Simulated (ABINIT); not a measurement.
# CuI (Marshite): a self-consistent loop beyond G0W0, cycle by cycle

Aim: iterate the self-energy on CuI (Marshite) and follow the gap from cycle to cycle.

Method: PBE and many-body steps on it, plane waves, in ABINIT 10.8.3.

The database entry behind the starting cell differs from later determinations by our own check (about 0.15 % long (mineral sample)), so it need not match the best structure at ambient conditions.

In doubt: a PseudoDojo file used here is known to give poor structures and forces, which bears on pressures, cells, forces and phonons.

## Step 1: Starting point

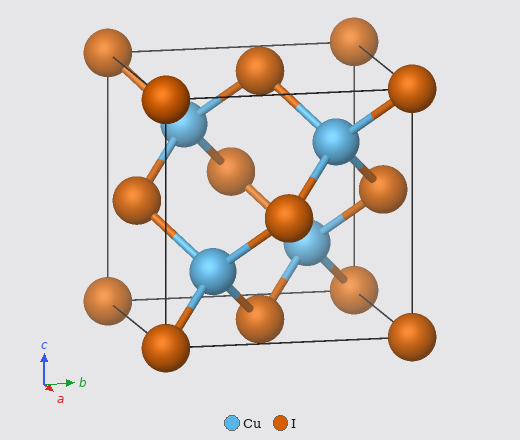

Start, viewed slightly off an axis; copper blue, iodine orange. This picture shows the conventional cell, with its axes. Bonds to atoms that aren't drawn are left out. Some periodic images of atoms are drawn too.

As a file:

```cif
data_structure
_symmetry_space_group_name_H-M 'P 1'
_symmetry_Int_Tables_number 1
_cell_length_a 4.2872
_cell_length_b 4.2872
_cell_length_c 4.2872
_cell_angle_alpha 60.000
_cell_angle_beta 60.000
_cell_angle_gamma 60.000
_cell_volume 55.72
loop_
_atom_site_label
_atom_site_type_symbol
_atom_site_fract_x
_atom_site_fract_y
_atom_site_fract_z
_atom_site_occupancy
Cu1 Cu 0.25000 0.25000 0.25000 1
I2 I 0.00000 0.00000 0.00000 1
```

The cell and positions come from the Crystallography Open Database and are kept as given unless a step says otherwise. Spin-orbit coupling is left out unless a step names it.

## Step 2: Empty states on the mesh, 4×4×4 mesh, 316 bands

This step: ABINIT 10.8.3; DFT, PBE, plane waves, norm-conserving pseudopotentials.

The sums over transitions need many empty states on a uniform mesh; this step solves for them.

run.abi reads:

```
acell 3*1.0 Angstrom
rprim 
  0.000000000000 3.031500000000 3.031500000000
  3.031500000000 -0.000000000000 3.031500000000
  3.031500000000 3.031500000000 0.000000000000
ntypat 2
znucl 29 53
natom 2
typat 1 2
xred 
  0.250000000000 0.250000000000 0.250000000000
  0.000000000000 0.000000000000 0.000000000000
pp_dirpath "pseudos"
pseudos "Cu.upf, I.upf"
ecut 42
ngkpt 4 4 4
nshiftk 1
shiftk 0 0 0
kptopt 1
chksymbreak 0
irdden 1
istwfk *1
nband 316
prtvol 0
optdriver 6
gwr_task "HDIAGO"
paral_kgb 0
occopt 1
indata_prefix "in"
outdata_prefix "out"
tmpdata_prefix "tmp"
```

Run with:

```bash
$ OMP_NUM_THREADS=1 mpirun -n 8 abinit run.abi > log
```

The program printed:

```text
.Version 10.8.3 of ABINIT. v10.8.2 released Aug 2026.

 Symmetries : space group F-4 3 m (#216); Bravais cF (face-center cubic)
[... echo of the input left out ...]
== DATASET  1 ==================================================================
-   mpi_nproc: 8, omp_nthreads: 1 (-1 if OMP is not activated)

--- !DatasetInfo
iteration_state: {dtset: 1, }
dimensions: {natom: 2, nkpt: 8, mband: 316, nsppol: 1, nspinor: 1, nspden: 1, mpw: 4916, }
cutoff_energies: {ecut:  42.0, pawecutdg:  -1.0, }
[...]
Direct band gap semiconductor
 Fundamental gap:     1.093 (eV)
   VBM:     3.896 (eV) at k: [ 0.0000E+00,  0.0000E+00,  0.0000E+00]
   CBM:     4.989 (eV) at k: [ 0.0000E+00,  0.0000E+00,  0.0000E+00]
 Direct gap:         1.093 (eV) at k: [ 0.0000E+00,  0.0000E+00,  0.0000E+00]

== END DATASET(S) ==============================================================
================================================================================

 -outvars: echo values of variables after computation  --------
           etotal      0.0000000000E+00
            nband         316
             nkpt           8
          spgroup         216
 [... the other variables as echoed above ...]

 Calculation completed.
```

Wall time 84 s (8 MPI ranks of Arm Neoverse V1, shared host); peak memory 11 GiB.

Numbers from this step:

```yaml
gap: 1.093 eV
k_of_the_valence_top: 0, 0, 0
k_of_the_conduction_bottom: 0, 0, 0
least_direct_gap: 1.093 eV
k_points_computed: 8
lowest_point_of_the_top_converged_band_above_the_valence_top: 164.5352 eV
```

On this mesh the gap is 1.093 eV.

The density comes from a self-consistent run that is not shown.

## Step 3: Screening, 4×4×4 mesh, 308 bands, screening to 228.6 eV

The RPA dielectric matrix is built and inverted for each q.

This step: RPA screening on PBE, plane waves, norm-conserving pseudopotentials.

Edit run.abi of step 2 so:

```diff
@@ -20,10 +20,11 @@
 chksymbreak 0
-irdden 1
 istwfk *1
-nband 316
-prtvol 0
-optdriver 6
-gwr_task "HDIAGO"
-paral_kgb 0
 occopt 1
+irdwfk 1
+optdriver 3
+nband 308
+ecuteps 8.4
+inclvkb 2
+awtr 1
+symchi 1
 indata_prefix "in"
```

The program printed:

```text
.Version 10.8.3 of ABINIT. v10.8.2 released Aug 2026.

 Symmetries : space group F-4 3 m (#216); Bravais cF (face-center cubic)
[... echo of the input left out ...]
== DATASET  1 ==================================================================
-   mpi_nproc: 8, omp_nthreads: 1 (-1 if OMP is not activated)

--- !DatasetInfo
iteration_state: {dtset: 1, }
dimensions: {natom: 2, nkpt: 8, mband: 308, nsppol: 1, nspinor: 1, nspden: 1, mpw: 4916, }
cutoff_energies: {ecut:  42.0, pawecutdg:  -1.0, }
electrons: {nelect:   2.60000000E+01, charge:   0.00000000E+00, occopt:   1.00000000E+00, tsmear:   1.00000000E-02, }

 SCREENING: Calculation of the susceptibility and dielectric matrices

 Based on a program developped by R.W. Godby, V. Olevano, G. Onida, and L. Reining.
 Incorporated in ABINIT by V. Olevano, G.-M. Rignanese, and M. Torrent.
.Using double precision arithmetic ; gwpc =  8

[... cell and pseudopotentials left out ...]
--------------------------------------------------------------------------------

 ==== K-mesh for the wavefunctions ====
 Number of points in the irreducible wedge :     8
[... list of points left out ...]
 Together with 24 symmetry operations and time-reversal symmetry
 yields    64 points in the full Brillouin Zone.

 ==== Q-mesh for the screening function ====
 Number of points in the irreducible wedge :     8
[... list of points left out ...]
 Together with 24 symmetry operations and time-reversal symmetry
 yields    64 points in the full Brillouin Zone.

 setmesh: FFT mesh size selected  =    36x   36x   36
          total number of points  =        46656

 vcoul_init : cutoff-mode = AUXILIARY_FUNCTION
 q-points for optical limit:   1
     1)      0.000010    0.000020    0.000030

- screening: taking advantage of time-reversal symmetry
- Maximum band index for partially occupied states nbvw = 13
- Remaining bands to be divided among processors   nbcw = 295
- Number of bands treated by each node ~36

 Number of electrons calculated from density =   26.0000; Expected =   26.0000
 average of density, n =  0.069147
 r_s =    1.5114
 omega_plasma =   25.3655 [eV]

 calculating chi0 at frequencies [eV] :
  1    0.000000E+00    0.000000E+00
  2    0.000000E+00    2.536545E+01

--------------------------------------------------------------------------------
  q-point number  1        q = ( 0.000000, 0.000000, 0.000000) [r.l.u.]
--------------------------------------------------------------------------------
[... chi0 elements left out ...]
 For q-point:  0.000010 0.000020 0.000030
  dielectric constant =  10.2232
  dielectric constant without local fields =  10.9034

  Average fulfillment of the sum rule on Im[epsilon] for q-point    1 :     75.47  [%]
[... wings left out ...]
  q-point number  2        q = ( 0.250000, 0.000000, 0.000000) [r.l.u.]
--------------------------------------------------------------------------------
[... chi0 elements left out ...]
  Average fulfillment of the sum rule on Im[epsilon] for q-point    2 :     82.73  [%]

 [... 6 further q-points ...]
```

Wall time 1.9 min (8 MPI ranks); peak memory 3.4 GiB.

Numbers from this step:

```
ε∞ with local fields, on this mesh, along the program's q direction : 10.22
the same without local fields                                       : 10.90
plasma frequency                                                    : 25.37 eV
plane waves in the screening matrix                                 : 411
```

Local fields lower ε∞ by 6 %.

## Step 4: G0W0

The self-energy is evaluated for the states that the input lists, and the levels follow from it, in one-shot runs by the linearised quasiparticle equation.

This step: G0W0 on PBE, plane waves, norm-conserving pseudopotentials.

Edit run.abi of step 3 so:

```diff
@@ -23,8 +23,15 @@
 irdwfk 1
-optdriver 3
+optdriver 4
 nband 308
+gwcalctyp 0
+ecutsigx 42
+symsigma 1
+nkptgw 1
+kptgw 
+  0.0000000000 0.0000000000 0.0000000000
+bdgw 
+  11 17
 ecuteps 8.4
-inclvkb 2
-awtr 1
-symchi 1
+irdscr 1
+ppmodel 1
 indata_prefix "in"
```

The program printed:

```text
.Version 10.8.3 of ABINIT. v10.8.2 released Aug 2026.

 Symmetries : space group F-4 3 m (#216); Bravais cF (face-center cubic)
[... echo of the input left out ...]
== DATASET  1 ==================================================================
-   mpi_nproc: 8, omp_nthreads: 1 (-1 if OMP is not activated)

--- !DatasetInfo
iteration_state: {dtset: 1, }
dimensions: {natom: 2, nkpt: 8, mband: 308, nsppol: 1, nspinor: 1, nspden: 1, mpw: 4916, }
cutoff_energies: {ecut:  42.0, pawecutdg:  -1.0, }
electrons: {nelect:   2.60000000E+01, charge:   0.00000000E+00, occopt:   1.00000000E+00, tsmear:   1.00000000E-02, }

 SIGMA: Calculation of the GW corrections

 Based on a program developped by R.W. Godby, V. Olevano, G. Onida, and L. Reining.
 Incorporated in ABINIT by V. Olevano, G.-M. Rignanese, and M. Torrent.
.Using double precision arithmetic ; gwpc =  8

[... cell and pseudopotentials left out ...]
--------------------------------------------------------------------------------

 ==== K-mesh for the wavefunctions ====
 Number of points in the irreducible wedge :     8
[... list of points left out ...]
 Together with 24 symmetry operations and time-reversal symmetry
 yields    64 points in the full Brillouin Zone.

 ==== Q-mesh for screening function ====
 Number of points in the irreducible wedge :     8
[... list of points left out ...]
 Together with 24 symmetry operations and time-reversal symmetry
 yields    64 points in the full Brillouin Zone.

 vcoul_init : cutoff-mode = AUXILIARY_FUNCTION
 q-points for optical limit:   1
     1)      0.000010    0.000020    0.000030
 setmesh: FFT mesh size selected  =    48x   48x   48
          total number of points  =       110592

 Number of electrons calculated from density =   26.0000; Expected =   26.0000
 average of density, n =  0.069147
 r_s =    1.5114
 omega_plasma =   25.3655 [eV]

 === KS Band Gaps ===
  >>>> For spin  1
   Minimum direct gap =   1.0930 [eV], located at k-point      :   0.0000  0.0000  0.0000
   Fundamental gap    =   1.0930 [eV], Top of valence bands at :   0.0000  0.0000  0.0000
                                       Bottom of conduction at :   0.0000  0.0000  0.0000
 SIGMA fundamental parameters:
 PLASMON POLE MODEL  1
 number of plane-waves for SigmaX                 4909
 number of plane-waves for SigmaC and W            411
 number of plane-waves for wavefunctions          4909
 number of bands                                   308
 number of independent spin polarizations            1
 number of spinorial components                      1
 number of k-points in IBZ                           8
 number of q-points in IBZ                           8
 number of symmetry operations                      24
 number of k-points in BZ                           64
 number of q-points in BZ                           64
 number of frequencies for dSigma/dE                 9
 frequency step for dSigma/dE [eV]                0.25
 number of omega for Sigma on real axis              0
 max omega for Sigma on real axis  [eV]           0.00
 zcut for avoiding poles [eV]                     0.10

 EPSILON^-1 parameters (SCR file):
 dimension of the eps^-1 matrix on file            411
 dimension of the eps^-1 matrix used               411
 number of plane-waves for wavefunctions          4909
 number of bands                                   308
 number of q-points in IBZ                           8
 number of frequencies                               2
 number of real frequencies                          1
 number of imag frequencies                          1

 matrix elements of self-energy operator (all in [eV])

 Perturbative Calculation

--- !SelfEnergy_ee
iteration_state: {dtset: 1, }
kpoint     : [   0.000,    0.000,    0.000, ]
spin       : 1
KS_gap     :    1.093
QP_gap     :    1.575
Delta_QP_KS:    0.482
data: !SigmaeeData |
     Band     E0 <VxcDFT>   SigX SigC(E0)      Z dSigC/dE  Sig(E)    E-E0       E
       11   3.896 -24.676 -30.022   4.829   0.745  -0.343 -25.062  -0.385   3.511
       12   3.896 -24.676 -30.022   4.829   0.745  -0.343 -25.062  -0.385   3.511
       13   3.896 -24.676 -30.022   4.829   0.745  -0.343 -25.062  -0.385   3.511
       14   4.989  -9.943  -5.712  -4.113   0.810  -0.235  -9.847   0.096   5.085
       15   8.755  -9.970  -5.573  -4.257   0.804  -0.244  -9.858   0.112   8.867
       16   8.755  -9.970  -5.573  -4.257   0.804  -0.244  -9.858   0.112   8.867
       17   8.755  -9.970  -5.573  -4.257   0.804  -0.244  -9.858   0.112   8.867

== END DATASET(S) ==============================================================
================================================================================

 -outvars: echo values of variables after computation  --------
           etotal      0.0000000000E+00
            nband         308
             nkpt           8
          spgroup         216
 [... the other variables as echoed above ...]

 Calculation completed.
```

The job ended after 21 s (8 MPI ranks; peak memory 3.4 GiB; 2.8 min of CPU time).

This step gave:

| Property | Result |
| --- | --- |
| G0W0 gap on the points computed | 1.574 eV |
| starting gap on the mesh | 1.093 eV |
| k of the valence top | 0, 0, 0 |
| k of the conduction bottom | 0, 0, 0 |
| Z at the valence top | 0.745 |
| Z at the conduction bottom | 0.81 |
| least direct G0W0 gap on the computed points | 1.574 eV |

The gap on the mesh goes from 1.09 eV to 1.57 eV, a correction of +0.48 eV.

## Step 5: evGW0, cycle 1

This step: evGW0 on PBE, plane waves, norm-conserving pseudopotentials.

Edit run.abi of step 4 so:

```diff
@@ -25,10 +25,24 @@
 nband 308
-gwcalctyp 0
+gwcalctyp 10
 ecutsigx 42
 symsigma 1
-nkptgw 1
+nkptgw 8
 kptgw 
   0.0000000000 0.0000000000 0.0000000000
+  0.2500000000 0.0000000000 0.0000000000
+  0.5000000000 0.0000000000 0.0000000000
+  0.2500000000 0.2500000000 0.0000000000
+  0.5000000000 0.2500000000 0.0000000000
+  -0.2500000000 0.2500000000 0.0000000000
+  0.5000000000 0.5000000000 0.0000000000
+  -0.2500000000 0.5000000000 0.2500000000
 bdgw 
-  11 17
+  6 23
+  6 23
+  6 23
+  6 23
+  6 23
+  6 23
+  6 23
+  6 23
 ecuteps 8.4
```

The program printed:

```text
.Version 10.8.3 of ABINIT. v10.8.2 released Aug 2026.

 Symmetries : space group F-4 3 m (#216); Bravais cF (face-center cubic)
[... echo of the input left out ...]
== DATASET  1 ==================================================================
-   mpi_nproc: 8, omp_nthreads: 1 (-1 if OMP is not activated)

--- !DatasetInfo
iteration_state: {dtset: 1, }
dimensions: {natom: 2, nkpt: 8, mband: 308, nsppol: 1, nspinor: 1, nspden: 1, mpw: 4916, }
cutoff_energies: {ecut:  42.0, pawecutdg:  -1.0, }
electrons: {nelect:   2.60000000E+01, charge:   0.00000000E+00, occopt:   1.00000000E+00, tsmear:   1.00000000E-02, }

 SIGMA: Calculation of the GW corrections

 Based on a program developped by R.W. Godby, V. Olevano, G. Onida, and L. Reining.
 Incorporated in ABINIT by V. Olevano, G.-M. Rignanese, and M. Torrent.
.Using double precision arithmetic ; gwpc =  8

[... cell and pseudopotentials left out ...]
--------------------------------------------------------------------------------

 ==== K-mesh for the wavefunctions ====
 Number of points in the irreducible wedge :     8
[... list of points left out ...]
 Together with 24 symmetry operations and time-reversal symmetry
 yields    64 points in the full Brillouin Zone.

 ==== Q-mesh for screening function ====
 Number of points in the irreducible wedge :     8
[... list of points left out ...]
 Together with 24 symmetry operations and time-reversal symmetry
 yields    64 points in the full Brillouin Zone.

 vcoul_init : cutoff-mode = AUXILIARY_FUNCTION
 q-points for optical limit:   1
     1)      0.000010    0.000020    0.000030
 setmesh: FFT mesh size selected  =    48x   48x   48
          total number of points  =       110592

 Number of electrons calculated from density =   26.0000; Expected =   26.0000
[...]
spin       : 1
KS_gap     :    4.174
QP_gap     :    4.629
Delta_QP_KS:    0.454
data: !SigmaeeData |
     Band     E_DFT   <VxcDFT>   E(N-1)  <Hhartree>   SigX  SigC[E(N-1)]    Z     dSigC/dE  Sig[E(N)]  DeltaE  E(N)_pert E(N)_diago
[...]
--- !SelfEnergy_ee
iteration_state: {dtset: 1, }
kpoint     : [  -0.250,    0.500,    0.250, ]
spin       : 1
KS_gap     :    5.703
QP_gap     :    6.402
Delta_QP_KS:    0.699
data: !SigmaeeData |
     Band     E_DFT   <VxcDFT>   E(N-1)  <Hhartree>   SigX  SigC[E(N-1)]    Z     dSigC/dE  Sig[E(N)]  DeltaE  E(N)_pert E(N)_diago
[...]
22    18.936    -8.009    18.936    26.945    -2.540    -5.627     0.748    -0.337    -8.127    -0.118    18.817    18.778
       23    20.323    -8.393    20.323    28.716    -2.484    -6.180     0.739    -0.353    -8.593    -0.199    20.124    20.053

 New Fermi energy :        1.559379E-01 Ha ,    4.243286E+00 eV

 === QP Band Gaps ===
  >>>> For spin  1
   Minimum direct gap =   1.7296 [eV], located at k-point      :   0.0000  0.0000  0.0000
   Fundamental gap    =   1.7296 [eV], Top of valence bands at :   0.0000  0.0000  0.0000
                                       Bottom of conduction at :   0.0000  0.0000  0.0000

 writing QP data on file : out_QPS

 Convergence of QP corrections
 >>>>> For spin  1 <<<<<
.  kptgw no:  1; Maximum DeltaE = (   0.000   0.000) for band index:  3
.  kptgw no:  2; Maximum DeltaE = (   0.338  -0.000) for band index:  1
.  kptgw no:  3; Maximum DeltaE = (   0.203   0.000) for band index:  1
[...]
.  kptgw no:  7; Maximum DeltaE = (   0.132   0.000) for band index:  1
.  kptgw no:  8; Maximum DeltaE = (   0.245  -0.000) for band index:  1

== END DATASET(S) ==============================================================
================================================================================

 -outvars: echo values of variables after computation  --------
           etotal      0.0000000000E+00
            nband         308
             nkpt           8
          spgroup         216
 [... the other variables as echoed above ...]

 Calculation completed.
```

The job ended after 15 min (8 MPI ranks; peak memory 4.4 GiB; 2 h of CPU time).

Numbers from this step:

| Item | Value |
| --- | --- |
| quasiparticle gap on the mesh | 1.729 eV |
| gap of the density functional on the mesh | 1.093 eV |
| k of the valence top | 0, 0, 0 |
| k of the conduction bottom | 0, 0, 0 |
| Z at the valence top | 0.745 |
| Z at the conduction bottom | 0.81 |
| least direct quasiparticle gap on the computed points | 1.729 eV |

Against G0W0 in ABINIT (4×4×4 mesh, 308 bands, screening to 228.6 eV, Godby-Needs plasmon pole), the gap moves by +0.155 eV. This first cycle still uses the starting levels; it takes the full correction, at all points of the mesh, and its linearised value is 1.574 eV.

## Step 6: evGW0, cycle 2

The corrected levels of the last cycle go back in.

Edit run.abi of step 5 so:

```diff
@@ -50,2 +50,3 @@
 ppmodel 1
+irdqps 1
 indata_prefix "in"
```

The program printed:

```text
.Version 10.8.3 of ABINIT. v10.8.2 released Aug 2026.

 Symmetries : space group F-4 3 m (#216); Bravais cF (face-center cubic)
[... echo of the input left out ...]
== DATASET  1 ==================================================================
-   mpi_nproc: 8, omp_nthreads: 1 (-1 if OMP is not activated)

--- !DatasetInfo
iteration_state: {dtset: 1, }
dimensions: {natom: 2, nkpt: 8, mband: 308, nsppol: 1, nspinor: 1, nspden: 1, mpw: 4916, }
cutoff_energies: {ecut:  42.0, pawecutdg:  -1.0, }
[...]
.  kptgw no:  3; Maximum DeltaE = (  -0.034   0.001) for band index:  1
[...]
.  kptgw no:  7; Maximum DeltaE = (  -0.019   0.000) for band index:  1
.  kptgw no:  8; Maximum DeltaE = (  -0.059  -0.001) for band index: 18

== END DATASET(S) ==============================================================
================================================================================

 -outvars: echo values of variables after computation  --------
           etotal      0.0000000000E+00
            nband         308
             nkpt           8
          spgroup         216
 [... the other variables as echoed above ...]

 Calculation completed.
```

The job ended after 15 min (8 MPI ranks; peak memory 4.4 GiB).

Numbers from this step:

* quasiparticle gap on the mesh: 1.695 eV
* gap of the density functional on the mesh: 1.093 eV
* k of the valence top: 0, 0, 0
* k of the conduction bottom: 0, 0, 0
* least direct quasiparticle gap on the computed points: 1.695 eV

Against the cycle before, the gap moves by −0.034 eV.

(Part 1 of 2 ends here.)

[Paths, hosts, dates, memory and timing lines, banners, echoed tables and standing remarks are left out of the program output.]

[Logs are printed without paths, hosts, clocks, repeated set-up lines and the standing remarks that a program may print on its own settings, such as how far it seeks lower states.]

[Runs of the session that timed out or met a known fault of the program may be left out.]

[Hosts, paths, dates, database ids (printed as entryN), source tags and the programs' standing remarks are cut or masked in the printed files.]

[G0W0 gaps are taken among the corrected bands and points alone; a level outside them can change the order at an edge.]

[Where the unnamed code stands beside ABINIT at settings called matched, ABINIT's density can come from a denser mesh and the files from another edition; pairs whose starting gaps differed by over 0.03 eV were left out, so agreement reads better than it is.]
